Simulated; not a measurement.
# Layer-resolved density of states of S/Co(0001)

The density of states of S/Co(0001), projected onto the atoms of each layer (PBE, 6 × 6 k-points in the plane). Symbols along the top name the layers, the dashed line is the Fermi level. The brightest or darkest 1 % of values share one colour.

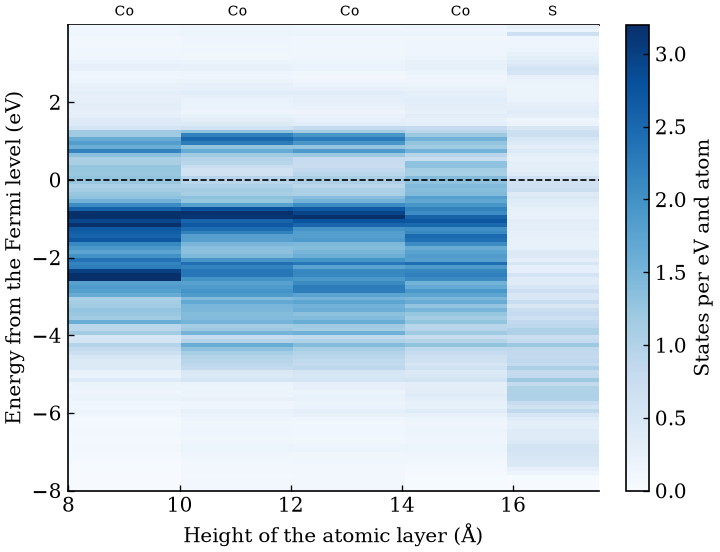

Within 1 eV of the Fermi level the Co layer at 9.0 Å has the most states, 1.66 per eV and atom, and the S layer at 16.7 Å the fewest, 0.41. There is one S atom to 10.9 Å² of surface. S sits on the upper face alone, in fcc hollows; whether it would rather sit elsewhere isn't told here. The lower face is bare.

Unless a measurement is named, the values are calculated.

Run time: 12 min on 4 threads of Arm Neoverse V1, shared host (relaxation of atoms and DOS, PBE, spin-polarised, Co8S, 18 atoms, k-mesh 6×6×1, cutoff 420 eV).
